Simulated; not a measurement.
# Run report: CaBe₃, single-point calculation

CaBe₃ (8 atoms in the cell), computed with DFT, revPBE, dispersion d3bjatm, plane waves, PAW, no spin polarisation.

The structure was made by swapping elements on the sites of another compound; it need not be a known phase. Figures and captions count atoms from 1; the log counts them from 0 in places.

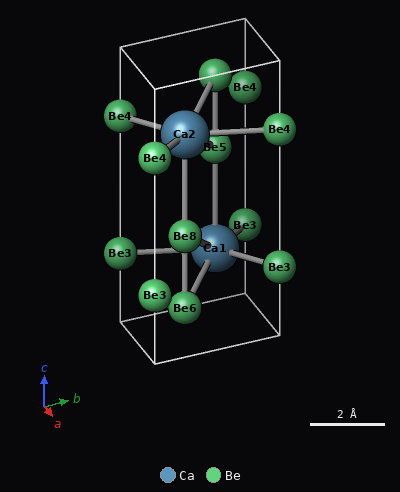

*The input geometry (ball-and-stick view of the cell of the calculation, seen slightly off an axis; atoms are numbered from 1 in the order of the input).*

Input file:
```yaml
crystal:
  lattice:
    - [4.5450446607, 0.0, 0.0]
    - [-2.2725223303, 3.9361241376, 0.0]
    - [0.0, 0.0, 7.7114318915]
  atoms:
    - { symbol: Ca, position: [0.3333333333, 0.6666666667, 0.25] }
    - { symbol: Ca, position: [0.6666666667, 0.3333333333, 0.75] }
    - { symbol: Be, position: [0.0, 0.0, 0.25] }
    - { symbol: Be, position: [0.0, 0.0, 0.75] }
    - { symbol: Be, position: [0.3333333333, 0.6666666667, 0.6196707729] }
    - { symbol: Be, position: [0.6666666667, 0.3333333333, 0.1196707729] }
    - { symbol: Be, position: [0.3333333333, 0.6666666667, 0.8803292271] }
    - { symbol: Be, position: [0.6666666667, 0.3333333333, 0.3803292271] }
kpoints:
  mp_grid: { grid: [12, 12, 6] }
hamiltonian:
  xc: revpbe
  dispersion: d3bjatm
scf:
  occupations: { method: gaussian, width: 0.1 }
output:
  forces: true
  eigenvalues: true
  stress: true
```

Launched with:
```bash
dft run input.yaml --threads 1 --pin off --max-ram 2560MiB --backend cpu --events-out ev --progress --plain --runs-dir out
```

Log:
```
Engine: dft, x86_64-unknown-linux-gnu
Pseudopotentials: kind: paw
Pseudopotential: Ca, paw, valence charge 10, recommended cutoff 420 eV (normal), Ca.paw
Pseudopotential: Be, paw, valence charge 2, recommended cutoff 420 eV (normal), Be.paw
Functional definition: revPBE
  parameter kappa = 1.245
  parameter beta = 0.06672455060314922
  exchange = pbe_x(kappa = kappa, mu = beta*pi^2/3)
  correlation = pbe_c(beta = beta)
Crystal: 8 atoms, lattice volume = 137.956 Å³
Basis set: ecut = 420 eV, 2695 PW (Γ), exchange–correlation on 64×64×108 points (8 copies of the dense FFT grid, shifted against one another)
Bands: 24, of which v1, the nominal top of the filled ones, is band 16 counted from 1 (15 counted from 0)
Symmetry: 24 space group operations
Space group: P63/mmc (ITA 194), of the structure as read, at distance tolerance 5.2e-5 Å
k-points: 76 of 864
Non-local potential: Ca, projectors of the file, l = 0: 3, l = 1: 2, l = 2: 2
Non-local potential: Be, projectors of the file, l = 0: 2, l = 1: 2, l = 2: 1
PAW form: soft (Blöchl's): semilocal exchange-correlation on the pseudo side does not see the compensation charge
PAW frozen core: Ca, regenerated for the run's functional, and the local potential with it (the file was generated under x = pbe(κ = 0.804, μ = 0.2195149727645171), c = pbe(β = 0.06672455060314922))
PAW frozen core: Be, regenerated for the run's functional, and the local potential with it (the file was generated under x = pbe(κ = 0.804, μ = 0.2195149727645171), c = pbe(β = 0.06672455060314922))
PAW one-centre angular grid: Ca, 110 points (default); XC on 64 Gauss nodes
PAW one-centre angular grid: Be, 110 points (default); XC on 64 Gauss nodes
Initial density: superposition of atomic densities (neutral atoms: chi_scale 0, normalization atom), corrected by the library's trained network
Initial wavefunctions: pseudopotential atomic-orbital guess
Functional: x = revpbe(κ = 1.245, μ = 0.2195149727645171), c = pbe(β = 0.06672455060314922)
SCF iter   1: F=—  HF=-4196.560717 eV  |F-HF|=—  |Δ(HF+E_count)|=         —  Δρ=2.48e-3  dr2=1.25e-2  ethr=1.77e-3  ⟨swp⟩=6.6  Hψ=9410  notcnv=0
preconditioner: auto → Kerker (q_TF=auto, 2.139 Å⁻¹)  [metal: Δε(μ)=0.009 eV  Ē_g=4.637 eV  σ=0.100 eV  W_gap=0.05  n_scr=22 (ndim 8)  ℏωp=12.6 eV  f_vac=0.000  D(μ)=2.61/eV (n_scr^D=22)]
SCF iter   2: F=—  HF=-4196.560309 eV  |F-HF|=—  |Δ(HF+E_count)|=   4.08e-4  Δρ=1.37e-3  dr2=3.50e-3  ethr=3.89e-5  ⟨swp⟩=1.6  Hψ=2659  notcnv=0
SCF iter   3: F=—  HF=-4196.560626 eV  |F-HF|=—  |Δ(HF+E_count)|=   3.17e-4  Δρ=2.45e-4  dr2=7.85e-5  ethr=1.09e-5  ⟨swp⟩=2.0  Hψ=2199  notcnv=0
SCF iter   4: F=—  HF=-4196.560722 eV  |F-HF|=—  |Δ(HF+E_count)|=   9.65e-5  Δρ=5.72e-5  dr2=4.95e-6  ethr=2.45e-7  ⟨swp⟩=2.4  Hψ=2417  notcnv=0
iter 5 did not close the SCF: its close was put off for the readings that it lacked (scf_convergence_deferred on its scf_iter line)
SCF iter   5: F=-4196.560725 eV  HF=-4196.560725 eV  |F-HF|=1.50e-8  |Δ(HF+E_count)|=   2.56e-6  Δρ=8.32e-6  dr2=8.18e-8  ethr=1.55e-8  ⟨swp⟩=2.0  Hψ=2192  notcnv=0
SCF iter   6: F=-4196.560725 eV  HF=-4196.560725 eV  |F-HF|=3.78e-10  |Δ(HF+E_count)|=   6.02e-9  Δρ=1.49e-6  dr2=3.57e-9  ethr=2.56e-10  ⟨swp⟩=6.3  Hψ=8160  notcnv=0
SCF 1 converged in 6 iterations: F = -4196.560725 eV  dr2 = 3.57e-9
  greatest PAW one-centre occupation: 0.995 electrons in one spin orbital (limit 2), on the Ca atom at site 1 (counted from 0), in its partial waves of l = 0
```

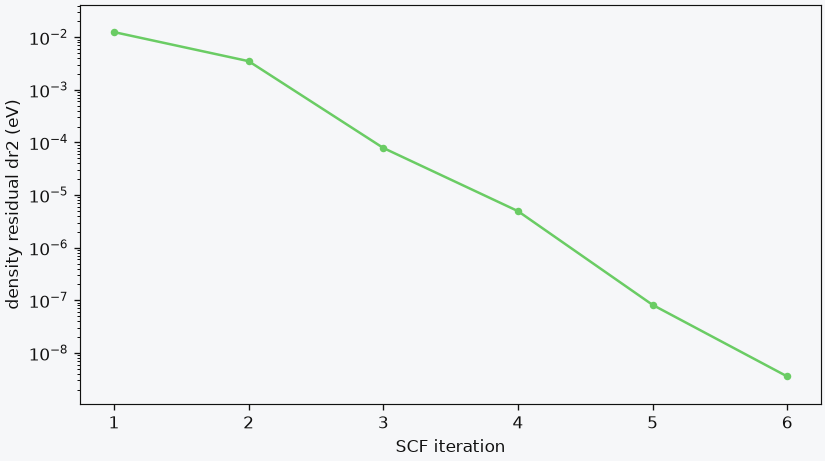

*Convergence of the self-consistent field: density residual dr2 against the SCF iteration.*

The residual falls at every step.

```
SCF converged after 6 iterations
Free energy (F): -4196.560725 eV
Harris-Foulkes:  -4196.560725 eV  (|F-HF|=3.78e-10)
Internal energy: -4196.547727 eV  (E = F + TS)
E sigma→0 (E₀):  -4196.554226 eV
Entropy (-TS):   -0.012998 eV (-1.625 meV/atom)
Fermi energy:    4.764570 eV
--- Per-component energies (eV) ---
  E_band       = -293.982135
  E_kinetic    = 659.526494
  E_local      = -1790.693653  (includes V_loc(G=0)·N_el)
  E_nonlocal   = 156.264944
  E_hartree    = 635.427450
  E_xc         = -383.270019
  E_vxc        = -453.285304  (∫ρ·V_xc dr)
  E_paw        = -2083.650292  (= ΣΔE_a)
  E_vpaw       = -136.649248  (= ΣTr[D̂ρ^β])
  E_aug_tail   = -0.000017  (compensation charges beyond the density's cutoff)
  E_ewald      = -1386.432378
  E_disp       = -3.609904  (pairwise vdW)
  E_core_change = -0.110352  (= ΣΔE_core)
  E_smearing   = -0.012998  (= −TS)
  E_closure    = 0.000000  (closes the sum)
  Σ components = -4196.560725   (vs F -4196.560725, Δ=0.00e0)
--- Forces (eV/Å), atoms counted from 1 ---
  atom   1  Ca     0.00000000    -0.00000000    -0.00000000
  atom   2  Ca    -0.00000000     0.00000000     0.00000000
  atom   3  Be     0.00000000     0.00000000     0.00000000
  atom   4  Be    -0.00000000    -0.00000000    -0.00000000
  atom   5  Be    -0.00000000     0.00000000    -0.10083383
  atom   6  Be     0.00000000     0.00000000    -0.10083383
  atom   7  Be    -0.00000000    -0.00000000     0.10083383
  atom   8  Be     0.00000000     0.00000000     0.10083383
  max |Σ_I F_I| component: 3.53e-17 eV/Å
--- Stress (GPa, compression-positive) ---
       -2.762511       0.000000      -0.000000
        0.000000      -2.762511       0.000000
       -0.000000       0.000000      -3.370903
  P = ⅓ Tr σ = -2.9653 GPa (-29.653 kbar)
--- Band table (eV; the first three rows and the last of 76) ---
  k-point 0: bands = ["-34.9956", "-34.9941", "-16.1251", "-16.0889", "-16.0672", "-16.0672", "-16.0619", "-16.0619", "-1.6668", "-0.2696", "1.3570", "4.0819", "4.1179", "4.1179", "4.2034", "4.2034", "6.8666", "6.8666", "7.0073", "7.2410", "7.4998", "7.9738", "8.2468", "8.2468"]
  k-point 1: bands = ["-34.9955", "-34.9942", "-16.1227", "-16.0914", "-16.0669", "-16.0669", "-16.0623", "-16.0623", "-1.6076", "-0.4497", "1.5938", "3.8661", "4.1187", "4.1187", "4.1928", "4.1928", "6.9418", "6.9418", "7.0383", "7.4717", "7.4984", "7.9900", "8.1190", "8.1190"]
  k-point 2: bands = ["-34.9952", "-34.9945", "-16.1161", "-16.0980", "-16.0659", "-16.0659", "-16.0633", "-16.0633", "-1.4336", "-0.8068", "2.1186", "3.3560", "4.1246", "4.1246", "4.1674", "4.1674", "7.1304", "7.1536", "7.1536", "7.4183", "7.8157", "7.8157", "7.9822", "8.1447"]
  k-point 75: bands = ["-34.9931", "-34.9931", "-16.1099", "-16.1099", "-16.0942", "-16.0942", "-16.0905", "-16.0905", "0.8695", "0.8695", "1.8321", "1.8321", "2.2817", "2.2817", "5.0752", "5.0752", "5.3316", "5.3316", "5.4146", "5.4146", "7.9642", "7.9642", "8.2635", "8.2635"]
```

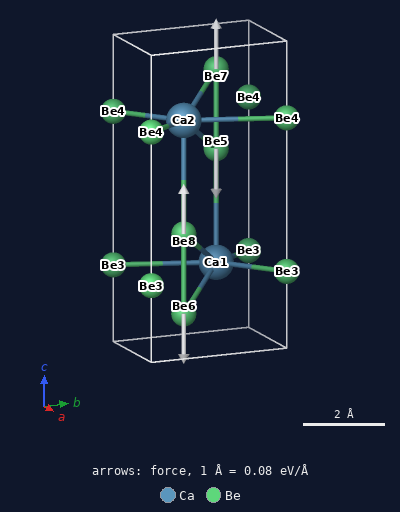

*Forces on the atoms as white arrows (ball-and-stick view of the cell of the calculation, seen slightly off an axis; atoms are numbered from 1 in the order of the input).*

The largest act on Be5, Be6, Be7, Be8 (0.10 eV/Å). The geometry is not a stationary point of this energy.

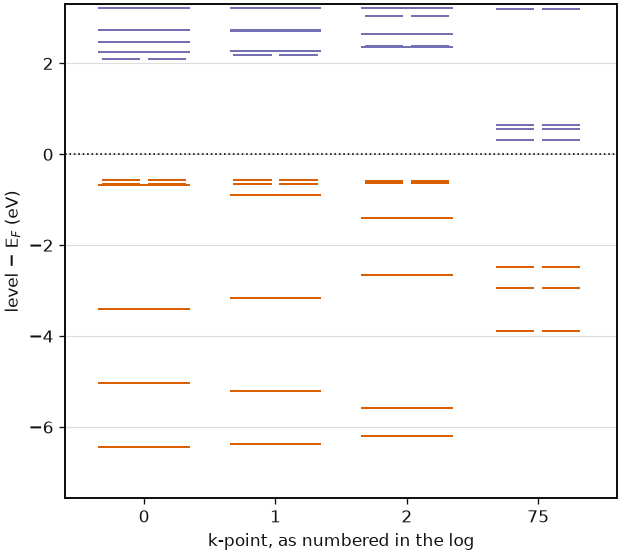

*Kohn–Sham levels near the Fermi level (dotted) at the few k-points that the log prints; levels within 0.02 eV of each other stand side by side.*

The system is metallic on the full mesh.

Key numbers:

- outcome: converged
- space group (tolerance 0.01 Å): P6₃/mmc (194)
- electrons treated: 32
- free energy: −4196.5607 eV
- Fermi energy: 4.765 eV
- gap on the k-point mesh: none (metallic)
- pressure: −2.97 GPa
- largest force (length of the vector): 0.101 eV/Å
- hardware: 1 thread of Intel Xeon (Granite Rapids), 192 GiB of memory available, shared host
- wall time: 6.7 s
- peak memory: 0.53 GiB

Settings chosen away from the usual ones: hamiltonian.dispersion set to d3bjatm; hamiltonian.xc set to revpbe (from pbe); basis.ecutwfc removed.
